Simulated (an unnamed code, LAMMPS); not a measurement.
# A ladder of settings on ionic liquid ethylpyridinium formate at 400 K (176 atoms), part 2 of 3

One fixed geometry of ionic liquid ethylpyridinium formate at 400 K (176 atoms) is solved on a ladder of settings. A setting counts as converged where the r.m.s. difference of forces stays under 1 % of the r.m.s. force.

unnamed code; Kohn-Sham DFT, PBE+D4, PAW (set soft_2), plane waves.

The cell: 64 C, 8 N, 88 H and 16 O. The network of contacts between molecules at the start is that of the classical potential that made the cell. The density was typed from a rule of thumb and may lie off the real one at this temperature. The Brillouin zone is sampled at Γ only, in a cell whose shortest periodic width is 12 Å.

So far. Step 4 (Own harder PAW set (930 eV)): Forces differ from the reference by 5.5 meV/Å r.m.s., 0.55 % of their size. It took 37 s and 14 cycles; the reference's time can't be set against it, since the two runs asked for unlike analyses.

### Step 5. Cutoff 250 eV

The basis is cut, and this run measures the price in accuracy. It goes from 420 to 250 eV.

This step: Kohn-Sham DFT, PBE+D4, PAW (set soft_2), plane waves (unnamed code).

Contents of input.yaml:

```yaml
crystal:
  lattice:
    - [12.35495, 0.0, 0.0]
    - [0.0, 12.35495, 0.0]
    - [0.0, 0.0, 12.35495]
  atoms:
    [... the 176 atom lines of step 3 ...]
kpoints:
  mp_grid: { grid: [1, 1, 1] }
hamiltonian:
  xc: pbe
  dispersion: d4
scf:
  occupations: { method: gaussian, width: 0.05 }
output:
  forces: true
  stress: true
  populations: true
  dos:
    method: { smearing: { sigma: 0.08 } }
    de: 0.1
    projected: { site_lists: { C: [C], H: [H], "N": ["N"], O: [O] } }
  eigenvalues: true
basis:
  ecutwfc: "250 eV"
```

Launch:

```bash
> dft run input.yaml --threads 8 --pin off --max-ram 15872MiB --backend cpu --events-out ev --progress --plain --runs-dir out
```

Numbers of over 12 decimals in the logs are rounded to 6 here.

The program printed:

```text
Warning: basis.ecutwfc = 250 eV is below the records' recommended 420 eV, and the density's cutoff is lower with it unless basis.ecutrho_ratio is high enough to keep the records' density cutoff: compare with a run at a higher cutoff
[...]
Crystal: 176 atoms, lattice volume = 1885.919 Å³
Basis set: ecut = 250 eV, 16879 PW (Γ), exchange–correlation on 128×128×128 points (8 copies of the dense FFT grid, shifted against one another)
Bands: 416, of which v1, the nominal top of the filled ones, is band 240 counted from 1 (239 counted from 0)
Symmetry: 1 space group operations
[...]
k-points: 1
[...]
SCF iter   1: F=—  HF=-29526.376990 eV  |F-HF|=—  |Δ(HF+E_count)|=         —  Δρ=2.79e-2  dr2=6.30e0  ethr=1.77e-3  ⟨swp⟩=5.0  Hψ=1681  notcnv=0  defer=154
[...]
SCF iter  12: F=-29525.096480 eV  HF=-29525.096480 eV  |F-HF|=8.15e-10  |Δ(HF+E_count)|=   4.56e-8  Δρ=1.07e-6  dr2=2.09e-8  ethr=2.08e-11  ⟨swp⟩=17.0  Hψ=2782  notcnv=0
SCF 1 converged in 12 iterations: F = -29525.096480 eV  dr2 = 2.09e-8
[...]
SCF converged after 12 iterations
Free energy (F): -29525.096480 eV
[...]
Internal energy: -29525.096480 eV  (E = F + TS)
E sigma→0 (E₀):  -29525.096480 eV
Fermi energy:    1.223510 eV
[...]
--- Forces (eV/Å), atoms counted from 1 ---
  atom   1  C      0.31339499    -0.20153500     2.18662141
  atom   2  C     -0.48852431     1.25079502     0.52074549
  atom   3  N      0.46820425    -0.67252811     0.91915977
  atom   4  C     -1.17403200    -0.90773382     1.87224977
  atom   5  C      1.03867613    -0.67097356     0.12942863
  atom   6  C      1.37305760    -0.23066856    -1.31537009
  atom   7  C     -1.71445581     0.85775437     1.37197800
  atom   8  C      0.96020706     0.07108123    -1.49680562
  atom   9  H     -0.94127781     0.19407266    -0.49020638
  atom  10  H     -0.04263720    -0.14362216    -1.65051771
  atom  11  H      0.24574489    -0.06296558     0.44541411
  atom  12  H     -0.02112549    -0.19617844    -1.06892346
  atom  13  H      0.62204933    -1.15163635     0.07338850
  atom  14  H     -0.54102517     1.11348577    -0.36388117
[...]
atom 175  O     -0.19427501     0.06632885     0.53147379
  atom 176  H     -0.22937388     0.36176932     0.18775845
  max |Σ_I F_I| component: 2.76e-4 eV/Å
--- Stress (GPa, compression-positive) ---
        5.177044      -1.154188      -0.271858
       -1.154188       1.370642       0.040822
       -0.271858       0.040823       4.869470
  P = ⅓ Tr σ = 3.8057 GPa (38.057 kbar)
--- Band table (eV) ---
[...]
--- Löwdin populations: 176 sites ---
  site symbol       q [e]
     0      C      4.4797
     1      C      4.1635
     2      N      4.9030
[...]
175      H      0.9840
  spilling = 0.013920 (of n_electrons = 480.000000)
```

Elapsed: 6.5 s, on 8 threads of Intel Xeon 6975P-C (Granite Rapids), shared host; peak memory 1.4 GiB.

The program notes that the cutoff lies under the one recommended for these potentials.

Forces differ from the reference by 214 meV/Å r.m.s., 21 % of their size, far over a tolerance of 1 %; the energy by +469 meV/atom, the pressure by +2.4 GPa and the gap by +0.058 eV. The setting is coarser than the default on purpose.

### Step 6. RPW86 exchange with PBE correlation+rVV10

The model changes to rPW86 exchange with PBE correlation+rVV10: the semilocal functional is swapped along with the treatment of dispersion, so the differences belong to both.

This step: Kohn-Sham DFT, rPW86 exchange with PBE correlation+rVV10, PAW (set soft_2), plane waves (unnamed code).

input.yaml, the sections that differ from step 5:

```yaml
hamiltonian:
  xc: { exchange: rpw86, correlation: pbe }
  dispersion: rvv10
output:
  forces: true
  stress: true
  populations: true
  dos:
    method: { smearing: { sigma: 0.1 } }
    de: 0.1
    projected: { site_lists: { C: [C], H: [H], "N": ["N"], O: [O] } }
  eigenvalues: true
# crystal, kpoints, scf: as in step 5
# basis: removed
```

The program printed:

```text
[...]
Crystal: 176 atoms, lattice volume = 1885.919 Å³
Basis set: ecut = 420 eV, 37073 PW (Γ), exchange–correlation on 192×192×192 points (8 copies of the dense FFT grid, shifted against one another)
Bands: 416, of which v1, the nominal top of the filled ones, is band 240 counted from 1 (239 counted from 0)
Symmetry: 1 space group operations
[...]
k-points: 1
[... 5 lines on functional and potentials left out ...]
rVV10 density: all electrons in the spheres
[...]
SCF iter   1: F=—  HF=-29920.631042 eV  |F-HF|=—  |Δ(HF+E_count)|=         —  Δρ=9.97e-3  dr2=3.09e0  ethr=1.77e-3  ⟨swp⟩=5.0  Hψ=1690  notcnv=0  defer=153
[...]
SCF iter  11: F=—  HF=-29919.605512 eV  |F-HF|=—  |Δ(HF+E_count)|=   3.80e-7  Δρ=2.82e-6  dr2=1.48e-7  ethr=1.18e-10  ⟨swp⟩=3.0  Hψ=490  notcnv=0  defer=168
SCF iter  12: F=-29919.605513 eV  HF=-29919.605513 eV  |F-HF|=2.31e-8  |Δ(HF+E_count)|=   7.36e-8  Δρ=1.13e-6  dr2=2.18e-8  ethr=2.08e-11  ⟨swp⟩=20.0  Hψ=2761  notcnv=0
SCF 1 converged in 12 iterations: F = -29919.605513 eV  dr2 = 2.18e-8
[...]
SCF converged after 12 iterations
Free energy (F): -29919.605513 eV
[...]
Internal energy: -29919.605513 eV  (E = F + TS)
E sigma→0 (E₀):  -29919.605513 eV
Fermi energy:    1.025317 eV
[...]
Σ components = -29919.605513   (vs F -29919.605513, Δ=0.00e0)
--- Forces (eV/Å), atoms counted from 1 ---
  atom   1  C      0.41627602    -0.07712321     2.33198800
  atom   2  C     -0.27350976     1.23781671     0.33576153
  atom   3  N      0.52693367    -0.79572943     0.87196434
  atom   4  C     -1.18541044    -0.73140223     1.53675011
[...]
atom 176  H     -0.37588756     0.46791059     0.16979821
  max |Σ_I F_I| component: 1.47e-4 eV/Å
--- Stress (GPa, compression-positive) ---
        3.169311      -0.811735      -0.019295
       -0.811737      -0.305480      -0.007662
       -0.019298      -0.007660       2.665100
  P = ⅓ Tr σ = 1.8430 GPa (18.430 kbar)
--- Band table (eV) ---
[...]
--- Löwdin populations: 176 sites ---
  site symbol       q [e]
     0      C      4.4613
     1      C      4.1539
     2      N      4.8967
[...]
175      H      0.9872
  spilling = 0.014082 (of n_electrons = 480.000000)
```

It took 17 s on 8 threads; peak memory 3.1 GiB; 2.1 min of CPU time.

Keys that differ from the reference: hamiltonian.dispersion = "rvv10", hamiltonian.xc removed, hamiltonian.xc.correlation = "pbe" and hamiltonian.xc.exchange = "rpw86".

Forces differ from the reference by 100 meV/Å r.m.s., 9.9 % of their size; the pressure by +0.40 GPa and the gap by +0.071 eV.

### Step 7. Functional RPBE+D4

This functional strengthens the gradient correction of exchange, which tends to weaken binding against PBE. Besides, the parameters of the dispersion term change with the functional.

This step: Kohn-Sham DFT, RPBE+D4, PAW (set soft_2), plane waves (unnamed code).

input.yaml, the sections that differ from step 6:

```yaml
hamiltonian:
  xc: rpbe
  dispersion: d4
output:
  forces: true
  stress: true
  populations: true
  dos:
    method: { smearing: { sigma: 0.15 } }
    de: 0.1
    projected: { site_lists: { C: [C], H: [H], "N": ["N"], O: [O] } }
  eigenvalues: true
# crystal, kpoints, scf: as in step 6
```

The program printed:

```text
[...]
Crystal: 176 atoms, lattice volume = 1885.919 Å³
Basis set: ecut = 420 eV, 37073 PW (Γ), exchange–correlation on 180×180×180 points (8 copies of the dense FFT grid, shifted against one another)
Bands: 416, of which v1, the nominal top of the filled ones, is band 240 counted from 1 (239 counted from 0)
Symmetry: 1 space group operations
[...]
k-points: 1
[...]
SCF iter   1: F=—  HF=-29760.282429 eV  |F-HF|=—  |Δ(HF+E_count)|=         —  Δρ=9.25e-3  dr2=3.27e0  ethr=1.77e-3  ⟨swp⟩=5.0  Hψ=1695  notcnv=0  defer=151
[...]
SCF iter  10: F=—  HF=-29759.183618 eV  |F-HF|=—  |Δ(HF+E_count)|=   7.05e-8  Δρ=5.42e-6  dr2=4.70e-7  ethr=1.04e-9  ⟨swp⟩=3.0  Hψ=484  notcnv=0  defer=168
SCF iter  11: F=-29759.183618 eV  HF=-29759.183618 eV  |F-HF|=3.23e-8  |Δ(HF+E_count)|=   1.98e-7  Δρ=2.34e-6  dr2=9.67e-8  ethr=2.08e-11  ⟨swp⟩=18.0  Hψ=2991  notcnv=0
SCF 1 converged in 11 iterations: F = -29759.183618 eV  dr2 = 9.67e-8
[...]
SCF converged after 11 iterations
Free energy (F): -29759.183618 eV
[...]
Internal energy: -29759.183618 eV  (E = F + TS)
E sigma→0 (E₀):  -29759.183618 eV
Fermi energy:    1.329365 eV
[...]
Σ components = -29759.183618   (vs F -29759.183618, Δ=0.00e0)
--- Forces (eV/Å), atoms counted from 1 ---
  atom   1  C      0.45542240    -0.08305689     2.28551155
  atom   2  C     -0.20761103     1.25306265     0.32303126
  atom   3  N      0.53206101    -0.82873695     0.87515962
  atom   4  C     -1.29957624    -0.70327486     1.58036195
[...]
atom 176  H     -0.39840848     0.48464417     0.18040074
  max |Σ_I F_I| component: 1.60e-4 eV/Å
--- Stress (GPa, compression-positive) ---
        3.335413      -0.779935       0.027302
       -0.779935      -0.093702      -0.016867
        0.027301      -0.016867       2.805313
  P = ⅓ Tr σ = 2.0157 GPa (20.157 kbar)
--- Band table (eV) ---
[...]
--- Löwdin populations: 176 sites ---
  site symbol       q [e]
     0      C      4.4630
     1      C      4.1552
     2      N      4.8993
[...]
175      H      0.9866
  spilling = 0.014558 (of n_electrons = 480.000000)
```

It took 10 s on 8 threads; peak memory 2.7 GiB; 74 s of CPU time.

Forces differ from the reference by 91 meV/Å r.m.s., 9.0 % of their size; the pressure by +0.57 GPa and the gap by -0.051 eV.

### Step 8. Other settings

Changed here: basis.xc_grid = 3, scf.mixing.algorithm = "msr1", scf.mixing.beta = 0.1 and scf.mixing.ndim = 4.

This step: Kohn-Sham DFT, PBE+D4, PAW (set soft_2), plane waves (unnamed code).

input.yaml, the sections that differ from step 7:

```yaml
hamiltonian:
  xc: pbe
  dispersion: d4
scf:
  occupations: { method: gaussian, width: 0.05 }
  mixing: { algorithm: msr1, beta: 0.1, ndim: 4 }
output:
  forces: true
  stress: true
  populations: intrinsic
  dos:
    method: { smearing: { sigma: 0.15 } }
    de: 0.1
    projected: { site_lists: { C: [C], H: [H], "N": ["N"], O: [O] } }
  eigenvalues: true
basis:
  xc_grid: 3
# crystal, kpoints: as in step 7
```

The program printed:

```text
[...]
Crystal: 176 atoms, lattice volume = 1885.919 Å³
Basis set: ecut = 420 eV, 37073 PW (Γ), exchange–correlation on 270×270×270 points (27 copies of the dense FFT grid, shifted against one another)
Bands: 416, of which v1, the nominal top of the filled ones, is band 240 counted from 1 (239 counted from 0)
Symmetry: 1 space group operations
[...]
k-points: 1
[...]
SCF iter   1: F=—  HF=-29608.525501 eV  |F-HF|=—  |Δ(HF+E_count)|=         —  Δρ=7.82e-3  dr2=2.76e0  ethr=1.77e-3  ⟨swp⟩=5.0  Hψ=1692  notcnv=0  defer=153
[...]
SCF iter  12: F=—  HF=-29607.582360 eV  |F-HF|=—  |Δ(HF+E_count)|=   5.56e-9  Δρ=4.04e-6  dr2=2.67e-7  ethr=2.04e-10  ⟨swp⟩=2.0  Hψ=478  notcnv=0  defer=168
SCF iter  13: F=-29607.582360 eV  HF=-29607.582360 eV  |F-HF|=2.34e-8  |Δ(HF+E_count)|=   1.97e-8  Δρ=1.45e-6  dr2=4.34e-8  ethr=2.08e-11  ⟨swp⟩=17.0  Hψ=2865  notcnv=0
SCF 1 converged in 13 iterations: F = -29607.582360 eV  dr2 = 4.34e-8
[...]
SCF converged after 13 iterations
Free energy (F): -29607.582360 eV
[...]
Internal energy: -29607.582360 eV  (E = F + TS)
E sigma→0 (E₀):  -29607.582360 eV
Fermi energy:    1.170772 eV
[...]
Σ components = -29607.582360   (vs F -29607.582360, Δ=0.00e0)
--- Forces (eV/Å), atoms counted from 1 ---
  atom   1  C      0.52392188     0.05545143     2.34667622
  atom   2  C     -0.15413229     1.08595093     0.15099580
  atom   3  N      0.50939761    -0.83271056     0.82996918
  atom   4  C     -1.27438666    -0.56824671     1.39199160
[...]
atom 176  H     -0.39930027     0.48314140     0.17123845
  max |Σ_I F_I| component: 3.57e-5 eV/Å
--- Stress (GPa, compression-positive) ---
        2.737825      -0.700227       0.022560
       -0.700227      -0.614939      -0.021977
        0.022559      -0.021977       2.214972
  P = ⅓ Tr σ = 1.4460 GPa (14.460 kbar)
--- Band table (eV) ---
[...]
--- intrinsic populations: 176 sites ---
  site symbol       q [e]
     0      C      4.5531
     1      C      4.2259
     2      N      4.9455
[...]
175      H      1.0041
  spilling = 0.000000 (of n_electrons = 480.000000)
```

Elapsed: 12 s, on 8 threads; peak memory 3.1 GiB; 83 s of CPU time.

Forces differ from the reference by 0.01 meV/Å r.m.s., 0.001 % of their size, well within a tolerance of 1 %.

### Step 9. The ladder side by side

Differences are against the plane-wave reference (Kohn-Sham DFT, PBE+D4, PAW (set soft_2), plane waves), whose r.m.s. force component is 1.01 eV/Å. Energies are set beside the reference only for runs with its functional, potentials and electron count. The program adds a Pulay correction for the finite basis to its stress, so pressure follows the cutoff otherwise than in a code without one. Times are for 8 threads of Intel Xeon 6975P-C (Granite Rapids), shared host. The reference's time includes grids, which some other runs skip.

```
                                                                                            run  Δ force, r.m.s. (meV/Å)  share of r.m.s. force (%)  Δ energy (meV/atom)  Δ pressure (GPa)  Δ gap (eV)  cycles   time  host memory (GiB)
                                                                                      reference                        -                          -                    -                 -           -      12   12 s                2.6
                                                                    own harder PAW set (930 eV)                     5.50                      0.547                    -           -0.0156      8.0e-4      14   37 s                8.0
                                                                                  cutoff 250 eV                      214                       21.3                  469              2.36      0.0584      12  6.5 s                1.4
                                                      rPW86 exchange with PBE correlation+rVV10                     99.6                       9.91                    -             0.397      0.0713      12   17 s                3.1
                                                                             functional RPBE+D4                     90.9                       9.04                    -             0.570     -0.0508      11   10 s                2.7
basis.xc_grid = 3, scf.mixing.algorithm = "msr1", scf.mixing.beta = 0.1 and scf.mixing.ndim = 4                     0.01                      0.001              -0.0034                 0     -1.0e-4      13   12 s                3.1
```

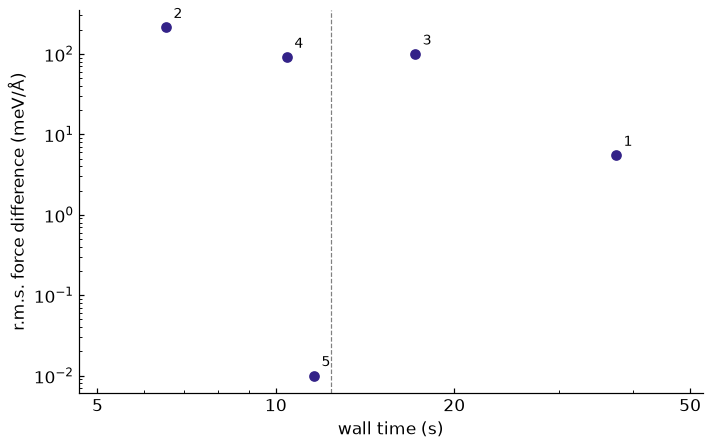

Force difference from the reference against wall time; the dashed line marks the reference's time. Points: 1 own harder PAW set (930 eV); 2 cutoff 250 eV; 3 rPW86 exchange with PBE correlation+rVV10; 4 functional RPBE+D4; 5 basis.xc_grid = 3, scf.mixing.algorithm = "msr1", scf.mixing.beta = 0.1 and scf.mixing.ndim = 4.

[end of part 2 of 3]

[Logs are printed without paths, hosts, clocks, repeated set-up lines and the standing remarks that a program may print on its own settings, such as how far it seeks lower states.]

[Hosts, paths, dates, database ids (printed as entryN), source tags and the programs' standing remarks are cut or masked in the printed files.]
